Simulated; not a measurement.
**Na2Rh: a trial structure relaxed**

Where does Na2Rh go from the start given, anti-CaC2 type (I4/mmm, No. 139)?

Computed with an electronic-structure code (DFT PBE, scalar-relativistic, plane waves, PAW, unless a step's input says otherwise).

### Step 1. The starting structure

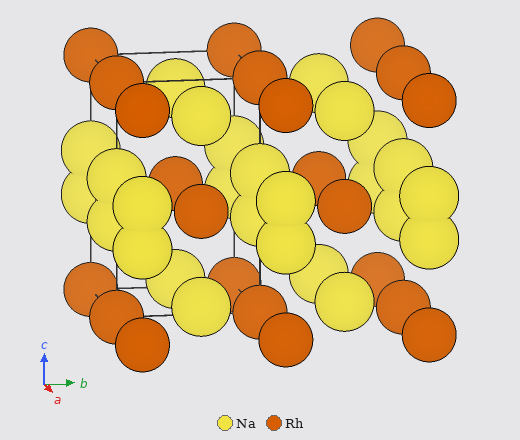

Start, viewed slightly off an axis; sodium yellow, rhodium orange. 2×2×1 cells are drawn. Atoms on the faces are drawn again on the opposite ones. The cell drawn here is the conventional one.

Coordinates:

```xyz
3
Lattice="-2.0576 2.0576 3.3746 2.0576 -2.0576 3.3746 2.0576 2.0576 -3.3746" Properties=species:S:1:pos:R:3 pbc="T T T"
Na    0.0000    0.0000    4.0023
Na    0.0000    0.0000    2.7469
Rh    0.0000    0.0000    0.0000
```

### Step 2. Quick check of gap, pressure and forces

input.yaml reads:

```yaml
crystal:
  lattice:
    - [-2.0575612864, 2.0575612864, 3.3746120841]
    - [2.0575612864, -2.0575612864, 3.3746120841]
    - [2.0575612864, 2.0575612864, -3.3746120841]
  atoms:
    - { symbol: Na, position: [0.593, 0.593, 0.0] }
    - { symbol: Na, position: [0.407, 0.407, 0.0] }
    - { symbol: Rh, position: [0.0, 0.0, 0.0] }
basis:
  ecutwfc: 420
kpoints:
  mp_grid: { grid: [6, 6, 6] }
hamiltonian:
  xc: pbe
scf:
  occupations: { method: gaussian, width: 0.1 }
  lower_state_search: "off"
output:
  forces: true
  stress: true
  eigenvalues: true
```

Launch:

```console
$ dft run input.yaml --threads 1 --pin off --max-ram 2560MiB --backend cpu --events-out ev --progress --plain --runs-dir out
```

Output (excerpt; [...] marks lines left out):

```text
Warning: RAYON_NUM_THREADS=1 ignored (pool sized by the plan → 1); use --threads N
[...]
Pseudopotentials: kind: paw
Pseudopotential: Na, paw, valence charge 9, recommended cutoff 420 eV (normal), Na.paw
Pseudopotential: Rh, paw, valence charge 17, recommended cutoff 420 eV (normal), Rh.paw
Functional definition: PBE
[...]
Crystal: 3 atoms, lattice volume = 57.146 Å³
Basis set: ecut = 420 eV, 1143 PW (Γ), exchange–correlation on 60×60×60 points (8 copies of the dense FFT grid, shifted against one another)
Bands: 22, of which v1, the nominal top of the filled ones, is band 18 counted from 1 (17 counted from 0)
Symmetry: 16 space group operations
Space group: I4/mmm (ITA 139), of the structure as read, at distance tolerance 3.9e-5 Å
[...]
SCF iter  14: F=-9363.677402 eV  HF=-9363.677402 eV  |F-HF|=2.44e-10  |Δ(HF+E_count)|=   3.16e-9  Δρ=1.57e-6  dr2=1.01e-9  ethr=2.86e-10  ⟨swp⟩=9.2  Hψ=3849  notcnv=0
[...]
SCF converged after 14 iterations
Free energy (F): -9363.677402 eV
[...]
E sigma→0 (E₀):  -9363.672312 eV
Entropy (-TS):   -0.010179 eV (-3.393 meV/atom)
Fermi energy:    7.572958 eV
[...]
--- Forces (eV/Å), atoms counted from 1 ---
  atom   1  Na     0.00000000    -0.00000000    38.13386139
  atom   2  Na     0.00000000    -0.00000000   -38.13386139
  atom   3  Rh    -0.00000000     0.00000000     0.00000000
[...]
--- Stress (GPa, compression-positive) ---
       -4.740828      -0.000000       0.000000
       -0.000000      -4.740828       0.000000
        0.000000       0.000000     137.756187
  P = ⅓ Tr σ = 42.7582 GPa (427.582 kbar)
--- Band table (eV; the first three rows and the last of 30) ---
[... band rows left out ...]
[...]
```

Wall time 6.9 s (1 thread of Arm Neoverse V1, shared host); peak memory 0.32 GiB.

The probe gives pressure 42.8 GPa, largest force 38.13 eV/Å, gap on this mesh none (metal). Stress or forces are large, so a loose relaxation on a coarse mesh comes first.

### Step 3. Coarse relaxation

Changes to input.yaml since step 2:

```diff
@@ -22 +22,6 @@
   eigenvalues: true
+relax:
+  adjacent_minimum: "off"
+  f_tol: 0.04
+  max_steps: 70
+  cell: { stress_tol: 0.4 }
```

Launch:

```console
$ dft run input.yaml --threads 1 --pin off --max-ram 2560MiB --backend cpu --events-out ev --progress --plain --runs-dir out
```

Output:

```text
Warning: RAYON_NUM_THREADS=1 ignored (pool sized by the plan → 1); use --threads N
Engine: dft, aarch64-unknown-linux-gnu
Pseudopotentials: kind: paw
Pseudopotential: Na, paw, valence charge 9, recommended cutoff 420 eV (normal), Na.paw
Pseudopotential: Rh, paw, valence charge 17, recommended cutoff 420 eV (normal), Rh.paw
Functional definition: PBE
  parameter kappa = 0.804
  parameter beta = 0.06672455060314922
  exchange = pbe_x(kappa = kappa, mu = beta*pi^2/3)
  correlation = pbe_c(beta = beta)
Crystal: 3 atoms, lattice volume = 57.146 Å³
Basis set: ecut = 420 eV, 1143 PW (Γ), exchange–correlation on 60×60×60 points (8 copies of the dense FFT grid, shifted against one another)
Bands: 22, of which v1, the nominal top of the filled ones, is band 18 counted from 1 (17 counted from 0)
Symmetry: 16 space group operations
Space group: I4/mmm (ITA 139), of the structure as read, at distance tolerance 3.9e-5 Å
k-points: 30 of 216
Non-local potential: Na, projectors of the file, l = 0: 3, l = 1: 2, l = 2: 1
Non-local potential: Rh, projectors of the file, l = 0: 3, l = 1: 2, l = 2: 2, l = 3: 1
PAW form: soft (Blöchl's): semilocal exchange-correlation on the pseudo side does not see the compensation charge
PAW one-centre angular grid: Na, 110 points (default); XC on 64 Gauss nodes
PAW one-centre angular grid: Rh, 590 points (default); XC on 64 Gauss nodes
Initial density: superposition of atomic densities (neutral atoms: chi_scale 0, normalization atom), corrected by the library's trained network
Initial wavefunctions: pseudopotential atomic-orbital guess
Functional: x = pbe(κ = 0.804, μ = 0.2195149727645171), c = pbe(β = 0.06672455060314922)
SCF iter   1: F=—  HF=-10555.084357 eV  |F-HF|=—  |Δ(HF+E_count)|=         —  Δρ=2.41e0  dr2=2.51e3  ethr=1.77e-3  ⟨swp⟩=26.3  Hψ=10025  notcnv=0
preconditioner: auto → LDOS  [metal: Δε(μ)=0.076 eV  Ē_g=11.288 eV  σ=0.100 eV  W_gap=0.41  n_scr=14 (ndim 8)  ℏωp=20.3 eV  f_vac=0.486  D(μ)=1.41/eV (n_scr^D=10)  β→1.0]
SCF iter   2: F=—  HF=-10237.919196 eV  |F-HF|=—  |Δ(HF+E_count)|=    3.17e2  Δρ=2.21e0  dr2=3.97e3  ethr=1.77e-3  ⟨swp⟩=18.3  Hψ=14893  notcnv=0  defer=14
SCF iter   3: F=—  HF=-9462.224893 eV  |F-HF|=—  |Δ(HF+E_count)|=    7.76e2  Δρ=7.10e-1  dr2=1.93e2  ethr=1.77e-3  ⟨swp⟩=12.2  Hψ=7764  notcnv=0  defer=6
SCF iter   4: F=—  HF=-9388.189138 eV  |F-HF|=—  |Δ(HF+E_count)|=    7.40e1  Δρ=4.62e-1  dr2=1.66e2  ethr=1.77e-3  ⟨swp⟩=10.2  Hψ=4140  notcnv=0  defer=13
SCF iter   5: F=—  HF=-9373.887698 eV  |F-HF|=—  |Δ(HF+E_count)|=    1.43e1  Δρ=2.28e-1  dr2=3.94e1  ethr=1.77e-3  ⟨swp⟩=8.0  Hψ=3251  notcnv=0  defer=5
SCF iter   6: F=—  HF=-9364.200603 eV  |F-HF|=—  |Δ(HF+E_count)|=    9.69e0  Δρ=7.04e-2  dr2=4.64e0  ethr=1.77e-3  ⟨swp⟩=5.8  Hψ=1979  notcnv=0  defer=12
SCF iter   7: F=—  HF=-9363.929478 eV  |F-HF|=—  |Δ(HF+E_count)|=   2.71e-1  Δρ=4.51e-2  dr2=1.68e0  ethr=1.77e-3  ⟨swp⟩=5.6  Hψ=1824  notcnv=0  defer=13
SCF iter   8: F=—  HF=-9363.753929 eV  |F-HF|=—  |Δ(HF+E_count)|=   1.76e-1  Δρ=2.29e-2  dr2=4.51e-1  ethr=1.77e-3  ⟨swp⟩=3.6  Hψ=1092  notcnv=0  defer=4
SCF iter   9: F=—  HF=-9363.685478 eV  |F-HF|=—  |Δ(HF+E_count)|=   6.85e-2  Δρ=7.67e-3  dr2=4.32e-2  ethr=1.29e-3  ⟨swp⟩=2.7  Hψ=872  notcnv=0  defer=3
SCF iter  10: F=—  HF=-9363.678247 eV  |F-HF|=—  |Δ(HF+E_count)|=   7.23e-3  Δρ=1.86e-3  dr2=1.78e-3  ethr=1.24e-4  ⟨swp⟩=2.3  Hψ=935  notcnv=0  defer=2
SCF iter  11: F=—  HF=-9363.677430 eV  |F-HF|=—  |Δ(HF+E_count)|=   8.17e-4  Δρ=2.79e-4  dr2=2.55e-5  ethr=5.09e-6  ⟨swp⟩=2.0  Hψ=1111  notcnv=0  defer=2
SCF iter  12: F=—  HF=-9363.677402 eV  |F-HF|=—  |Δ(HF+E_count)|=   2.76e-5  Δρ=5.88e-5  dr2=2.80e-6  ethr=7.29e-8  ⟨swp⟩=2.1  Hψ=1198  notcnv=0  defer=2
SCF iter  13: F=—  HF=-9363.677402 eV  |F-HF|=—  |Δ(HF+E_count)|=   1.18e-7  Δρ=1.31e-5  dr2=1.48e-7  ethr=7.99e-9  ⟨swp⟩=2.0  Hψ=852  notcnv=0  defer=2
SCF iter  14: F=-9363.677402 eV  HF=-9363.677402 eV  |F-HF|=2.44e-10  |Δ(HF+E_count)|=   3.16e-9  Δρ=1.57e-6  dr2=1.01e-9  ethr=2.86e-10  ⟨swp⟩=9.2  Hψ=3849  notcnv=0
SCF 1 converged in 14 iterations: F = -9363.677402 eV  dr2 = 1.01e-9
relax step   1: F+E_penalty+E_count = -9363.67740190 eV  Δ(F+E_penalty+E_count) = +0.000e0 eV  max|allowed force component| = 3.813e1 eV/Å  Δτ_max = 0.0000 Å  P = +42.758 GPa  Ω = 57.146 Å³  (14 SCF iters, dr2 threshold 1.00e-7 eV, accepted)
[... from here on, the SCF cycles and remarks between the steps are left out, and one step in 2 is shown ...]
relax step   2: F+E_penalty+E_count = -9368.58520507 eV  Δ(F+E_penalty+E_count) = -4.908e0 eV  max|allowed force component| = 1.949e1 eV/Å  Δτ_max = 0.0594 Å  P = +28.992 GPa  Ω = 53.654 Å³  energy of the carried Pulay correction = +1.480e-3 eV  (7 SCF iters, dr2 threshold 3.00e-7 eV, accepted)
relax step   4: F+E_penalty+E_count = -9372.43842535 eV  Δ(F+E_penalty+E_count) = -1.155e0 eV  max|allowed force component| = 4.577e0 eV/Å  Δτ_max = 0.0466 Å  P = +7.577 GPa  Ω = 57.629 Å³  energy of the carried Pulay correction = -1.975e-4 eV  (6 SCF iters, dr2 threshold 3.00e-7 eV, accepted)
relax step   6: F+E_penalty+E_count = -9373.83691767 eV  Δ(F+E_penalty+E_count) = -2.335e-1 eV  max|allowed force component| = 7.385e-1 eV/Å  Δτ_max = 0.0442 Å  P = +1.292 GPa  Ω = 58.798 Å³  energy of the carried Pulay correction = -6.687e-4 eV  (7 SCF iters, dr2 threshold 3.00e-7 eV, accepted)
relax step   8: F+E_penalty+E_count = -9373.95961073 eV  Δ(F+E_penalty+E_count) = -2.281e-3 eV  max|allowed force component| = 5.202e-3 eV/Å  Δτ_max = 0.0028 Å  P = -0.073 GPa  Ω = 57.797 Å³  energy of the carried Pulay correction = -2.657e-4 eV  (6 SCF iters, dr2 threshold 3.00e-7 eV, accepted)
relax step  10: F+E_penalty+E_count = -9374.14348361 eV  Δ(F+E_penalty+E_count) = -7.369e-2 eV  max|allowed force component| = 2.749e-2 eV/Å  Δτ_max = 0.0048 Å  P = +1.775 GPa  Ω = 58.414 Å³  energy of the carried Pulay correction = -3.930e-5 eV  (6 SCF iters, dr2 threshold 3.00e-7 eV, accepted)
relax step  12: F+E_penalty+E_count = -9374.22353828 eV  Δ(F+E_penalty+E_count) = -2.892e-2 eV  max|allowed force component| = 1.934e-2 eV/Å  Δτ_max = 0.0078 Å  P = +0.452 GPa  Ω = 60.429 Å³  energy of the carried Pulay correction = -3.254e-4 eV  (6 SCF iters, dr2 threshold 3.00e-7 eV, accepted)
relax step  14: F+E_penalty+E_count = -9374.24138061 eV  Δ(F+E_penalty+E_count) = -2.144e-3 eV  max|allowed force component| = 3.599e-2 eV/Å  Δτ_max = 0.0030 Å  P = -0.303 GPa  Ω = 61.369 Å³  energy of the carried Pulay correction = -4.601e-4 eV  (6 SCF iters, dr2 threshold 3.00e-7 eV, accepted)
relax step  16: F+E_penalty+E_count = -9374.25887867 eV  Δ(F+E_penalty+E_count) = -1.651e-2 eV  max|allowed force component| = 1.917e-3 eV/Å  Δτ_max = 0.0000 Å  P = +0.501 GPa  Ω = 61.049 Å³  stress off target by 1.33e0 GPa  SCF on the basis re-selected at this cell (its energy is not comparable with the rows above)  (7 SCF iters)
relax step  18: F+E_penalty+E_count = -9374.27988413 eV  Δ(F+E_penalty+E_count) = -9.826e-3 eV  max|allowed force component| = 9.092e-2 eV/Å  Δτ_max = 0.0346 Å  P = +0.292 GPa  Ω = 62.912 Å³  energy of the carried Pulay correction = -2.447e-4 eV  (6 SCF iters, dr2 threshold 3.00e-7 eV, accepted)
relax step  20: F+E_penalty+E_count = -9374.30178533 eV  Δ(F+E_penalty+E_count) = -1.145e-2 eV  max|allowed force component| = 1.823e-2 eV/Å  Δτ_max = 0.0317 Å  P = +0.301 GPa  Ω = 63.288 Å³  energy of the carried Pulay correction = -2.569e-4 eV  (7 SCF iters, dr2 threshold 3.00e-7 eV, accepted)
relax step  22: F+E_penalty+E_count = -9374.31344441 eV  Δ(F+E_penalty+E_count) = -5.311e-3 eV  max|allowed force component| = 1.754e-2 eV/Å  Δτ_max = 0.0020 Å  P = -0.056 GPa  Ω = 63.730 Å³  energy of the carried Pulay correction = -2.890e-4 eV  (7 SCF iters, dr2 threshold 3.00e-7 eV, accepted)
relax step  24: F+E_penalty+E_count = -9374.31432222 eV  Δ(F+E_penalty+E_count) = -4.027e-4 eV  max|allowed force component| = 5.608e-3 eV/Å  Δτ_max = 0.0017 Å  P = -0.024 GPa  Ω = 63.247 Å³  energy of the carried Pulay correction = -1.763e-4 eV  (8 SCF iters, accepted)
relax step  26: F+E_penalty+E_count = -9374.35981464 eV  Δ(F+E_penalty+E_count) = -2.065e-2 eV  max|allowed force component| = 1.746e-5 eV/Å  Δτ_max = 0.0059 Å  P = +0.694 GPa  Ω = 63.447 Å³  energy of the carried Pulay correction = -3.173e-6 eV  (6 SCF iters, dr2 threshold 3.00e-7 eV, accepted)
relax step  28: F+E_penalty+E_count = -9374.40078983 eV  Δ(F+E_penalty+E_count) = -1.997e-2 eV  max|allowed force component| = 2.674e-2 eV/Å  Δτ_max = 0.0112 Å  P = +0.563 GPa  Ω = 64.258 Å³  energy of the carried Pulay correction = -6.251e-5 eV  (7 SCF iters, dr2 threshold 3.00e-7 eV, accepted)
relax step  30: F+E_penalty+E_count = -9374.43755010 eV  Δ(F+E_penalty+E_count) = -1.642e-2 eV  max|allowed force component| = 7.806e-2 eV/Å  Δτ_max = 0.0230 Å  P = +0.768 GPa  Ω = 63.858 Å³  energy of the carried Pulay correction = +3.673e-5 eV  (7 SCF iters, dr2 threshold 3.00e-7 eV, accepted)
relax step  32: F+E_penalty+E_count = -9374.47557895 eV  Δ(F+E_penalty+E_count) = -1.673e-2 eV  max|allowed force component| = 1.312e-2 eV/Å  Δτ_max = 0.0103 Å  P = +0.422 GPa  Ω = 62.283 Å³  energy of the carried Pulay correction = +2.913e-4 eV  (8 SCF iters, dr2 threshold 3.00e-7 eV, accepted)
relax step  34: F+E_penalty+E_count = -9374.47774123 eV  Δ(F+E_penalty+E_count) = -2.259e-3 eV  max|allowed force component| = 1.260e-3 eV/Å  Δτ_max = 0.0057 Å  P = -0.057 GPa  Ω = 62.673 Å³  energy of the carried Pulay correction = +2.536e-4 eV  (7 SCF iters, dr2 threshold 3.00e-7 eV, accepted)
relax step  36: F+E_penalty+E_count = -9374.52402919 eV  Δ(F+E_penalty+E_count) = -1.560e-2 eV  max|allowed force component| = 4.537e-3 eV/Å  Δτ_max = 0.0041 Å  P = +0.544 GPa  Ω = 63.110 Å³  energy of the carried Pulay correction = -1.920e-5 eV  (6 SCF iters, dr2 threshold 3.00e-7 eV, accepted)
relax step  38: F+E_penalty+E_count = -9374.53490396 eV  Δ(F+E_penalty+E_count) = -1.532e-3 eV  max|allowed force component| = 4.196e-2 eV/Å  Δτ_max = 0.0104 Å  P = +0.468 GPa  Ω = 63.818 Å³  energy of the carried Pulay correction = -3.444e-5 eV  (6 SCF iters, dr2 threshold 3.00e-7 eV, accepted)
relax step  40: F+E_penalty+E_count = -9374.53662009 eV  Δ(F+E_penalty+E_count) = -2.715e-4 eV  max|allowed force component| = 3.088e-3 eV/Å  Δτ_max = 0.0000 Å  P = +0.046 GPa  Ω = 64.245 Å³  stress off target by 8.79e-2 GPa  SCF on the basis re-selected at this cell (its energy is not comparable with the rows above)  (7 SCF iters)
[... 1 line left out ...]
SCF converged after 7 iterations
Free energy (F): -9374.536620 eV
Harris-Foulkes:  -9374.536620 eV  (|F-HF|=2.89e-10)
Internal energy: -9374.515010 eV  (E = F + TS)
E sigma→0 (E₀):  -9374.525815 eV
Entropy (-TS):   -0.021610 eV (-7.203 meV/atom)
Fermi energy:    7.049129 eV
--- Per-component energies (eV) ---
  E_band       = -695.550589
  E_kinetic    = 815.296888
  E_local      = -5907.735834  (includes V_loc(G=0)·N_el)
  E_nonlocal   = 589.706337
  E_hartree    = 2268.466638
  E_xc         = -298.285269
  E_vxc        = -376.509867  (∫ρ·V_xc dr)
  E_paw        = -4114.841904  (= ΣΔE_a)
  E_vpaw       = -353.241178  (= ΣTr[D̂ρ^β])
  E_aug_tail   = 0.000803  (compensation charges beyond the density's cutoff)
  E_ewald      = -2727.122670
  E_smearing   = -0.021610  (= −TS)
  E_closure    = 0.000000  (closes the sum)
  Σ components = -9374.536620   (vs F -9374.536620, Δ=0.00e0)
--- Forces (eV/Å), atoms counted from 1 ---
  atom   1  Na     0.00000000    -0.00000000    -0.00308797
  atom   2  Na    -0.00000000    -0.00000000     0.00308797
  atom   3  Rh     0.00000000     0.00000000     0.00000000
  max |Σ_I F_I| component: 1.52e-18 eV/Å
--- Stress (GPa, compression-positive) ---
        0.024819       0.000000       0.000000
        0.000000       0.024819       0.000000
        0.000000       0.000000       0.087928
  P = ⅓ Tr σ = 0.0459 GPa (0.459 kbar)
--- Band table (eV; the first three rows and the last of 30) ---
  k-point 0: bands = ["-70.2729", "-45.2498", "-45.2493", "-38.1608", "-38.1608", "-38.0315", "-17.1501", "-17.1289", "-17.0932", "-17.0932", "-17.0917", "-17.0917", "2.4235", "4.2602", "4.2708", "5.7537", "6.2237", "6.9172", "6.9172", "7.5440", "12.5693", "14.6486"]
  k-point 1: bands = ["-70.2650", "-45.2402", "-45.2398", "-38.2069", "-38.2049", "-38.0220", "-17.1476", "-17.1470", "-17.1407", "-17.1386", "-17.1324", "-17.1171", "3.5661", "4.9121", "5.0402", "5.5340", "6.4724", "6.7334", "6.9859", "7.8316", "13.8287", "15.2525"]
  k-point 2: bands = ["-70.2492", "-45.2213", "-45.2211", "-38.2946", "-38.2927", "-38.0032", "-17.2426", "-17.2400", "-17.2356", "-17.2323", "-17.0997", "-17.0940", "4.6832", "5.3024", "5.6646", "6.0006", "6.7246", "7.7172", "9.4385", "10.3192", "13.6934", "13.7387"]
  k-point 29: bands = ["-70.2729", "-45.2499", "-45.2492", "-38.1608", "-38.1608", "-38.0315", "-17.1453", "-17.1337", "-17.0930", "-17.0930", "-17.0920", "-17.0920", "2.6229", "3.9861", "4.2602", "4.8440", "6.9172", "6.9172", "7.5440", "8.3366", "10.0988", "17.2193"]
--- Relaxed structure (35 steps of the walk, 35 accepted, 5 SCFs on fresh bases) ---
  F+E_penalty+E_count = -9374.53662009 eV   max|allowed force component| = 3.088e-3 eV/Å   (the final SCF, on the basis selected at the relaxed cell)
  cell:  # Å, volume = 64.2451 Å³
    - [-1.4374113282427625, 1.4374113282427625, 7.7735253900252745]
    - [1.4374113282427625, -1.4374113282427625, 7.7735253900252745]
    - [1.4374113282427625, 1.4374113282427625, -7.7735253900252745]
  atoms:
    - { symbol: Na, position: [0.6407044740639631, 0.6407044740639631, -7.51289011853014e-34] }
    - { symbol: Na, position: [0.3592955259360368, 0.3592955259360368, -7.939586563321212e-34] }
    - { symbol: Rh, position: [3.5341021723749464e-18, 3.534102172374947e-18, 6.093611675785188e-34] }
```

Run time: 1.9 min. Hardware: 1 thread of Arm Neoverse V1, shared host; peak memory 0.44 GiB.

Step by step:

```
step  E - E(step 1) (eV/cell)  largest force component (eV/Å)  pressure (GPa)  volume (Å³)
   1                   0.0000                         38.1339           42.76        57.15
   2                  -4.9078                         19.4852           28.99        53.65
   3                  -7.6056                          8.5323           13.98        55.74
   4                  -8.7610                          4.5768            7.58        57.63
   5                  -9.9260                          1.2483            2.73        58.82
   6                 -10.1595                          0.7385            1.29        58.80
   7                 -10.2799                          0.0174            0.37        57.80
   8                 -10.2822                          0.0052           -0.07        57.80
   9                 -10.3924                          0.0138            2.46        57.80
  10                 -10.4661                          0.0275            1.78        58.41
  11                 -10.5172                          0.0261            1.10        59.46
  12                 -10.5461                          0.0193            0.45        60.43
  13                 -10.5618                          0.0281            0.35        60.71
  14                 -10.5640                          0.0360           -0.30        61.37
  15                 -10.5650                          0.0014            0.00        61.05
  16                 -10.5815                          0.0019            0.50        61.05
  17                 -10.5927                          0.0183            0.44        61.42
  18                 -10.6025                          0.0909            0.29        62.91
  19                 -10.6129                          0.1003            0.26        62.23
  20                 -10.6244                          0.0182            0.30        63.29
  21                 -10.6307                          0.0282            0.14        63.77
  22                 -10.6360                          0.0175           -0.06        63.73
  23                 -10.6365                          0.0029           -0.15        63.26
  24                 -10.6369                          0.0056           -0.02        63.25
  25                 -10.6618                          0.0059            0.66        63.25
  26                 -10.6824                          0.0000            0.69        63.45
  27                 -10.7034                          0.0013            0.77        63.45
  28                 -10.7234                          0.0267            0.56        64.26
  29                 -10.7437                          0.0518            0.46        63.47
  30                 -10.7601                          0.0781            0.77        63.86
  31                 -10.7814                          0.0323            0.37        63.48
  32                 -10.7982                          0.0131            0.42        62.28
  33                 -10.7981                          0.0060           -0.50        63.33
  34                 -10.8003                          0.0013           -0.06        62.67
  35                 -10.8310                          0.0022            0.77        62.67
  36                 -10.8466                          0.0045            0.54        63.11
  37                 -10.8560                          0.0026            0.21        63.78
  38                 -10.8575                          0.0420            0.47        63.82
  39                 -10.8589                          0.0030            0.03        64.25
  40                 -10.8592                          0.0031            0.05        64.25
```

Step 1 is the start. Steps 9, 16, 25, 35, 40 each repeat the geometry before them on a plane-wave basis chosen anew, so the energy can jump there without any move.

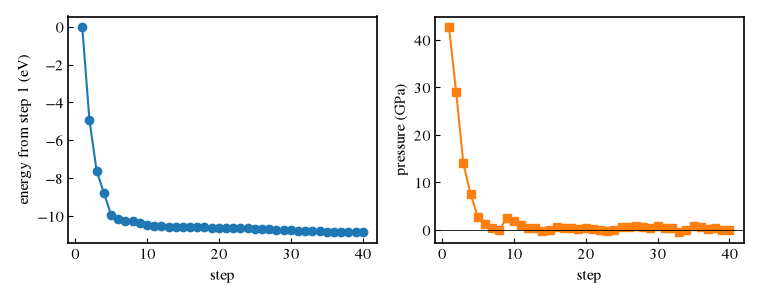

Energy and pressure along the relaxation.

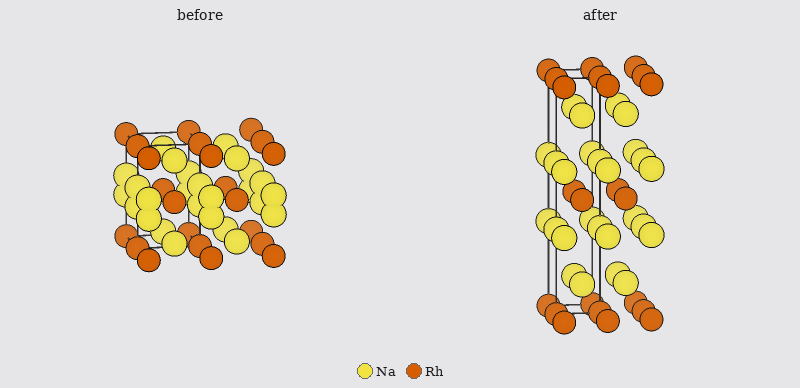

The structure before (left) and after (right) the relaxation, drawn at the same scale.

Lengths and angles in the start's conventional setting:

|  | before | after | change |
| --- | --- | --- | --- |
| a (Å) | 4.115 | 2.875 | -30.1 % |
| b (Å) | 4.115 | 2.875 | -30.1 % |
| c (Å) | 6.749 | 15.547 | +130.4 % |
| volume (Å³/atom) | 19.05 | 21.42 | +12.4 % |
| shortest distance (Å) | 1.255 | 2.875 | +129.0 % |
| space group (0.01 Å) | I4/mmm | I4/mmm | same |

The run keeps the 16 symmetry operations of the start, so it could not have lowered the symmetry.

[end of part 1 of 3]
